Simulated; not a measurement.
# Where H sits on Mo(110)

H atoms on one face of a Mo(110) slab of four planes, one for every four atoms of the outermost plane. The atoms were relaxed with PBE. Deeper planes are drawn paler.

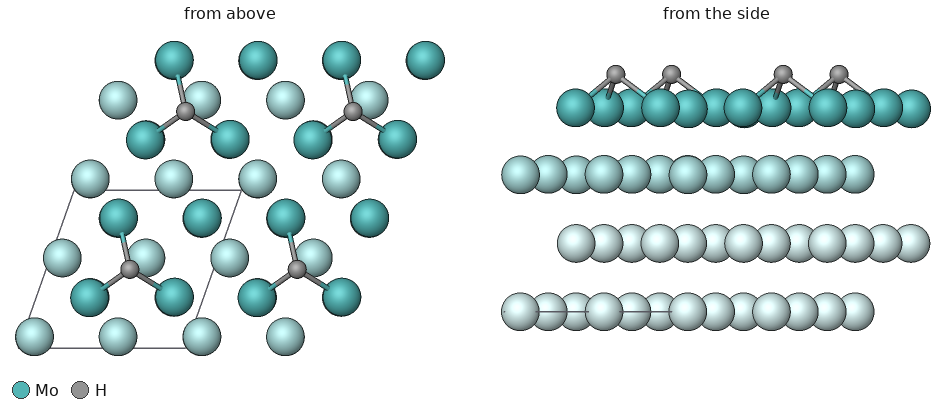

Each H sits in a hollow between three atoms, 1.10 Å above the outermost plane of Mo, with H–Mo distances of 1.94–2.03 Å. Whether another site would be lower in energy isn't told by this run.

Run time: 3.6 min on 4 threads of Arm Neoverse V1, shared host (relaxation of atoms and DOS, PBE, Mo16H, 17 atoms, k-mesh 6×6×1, cutoff 420 eV).
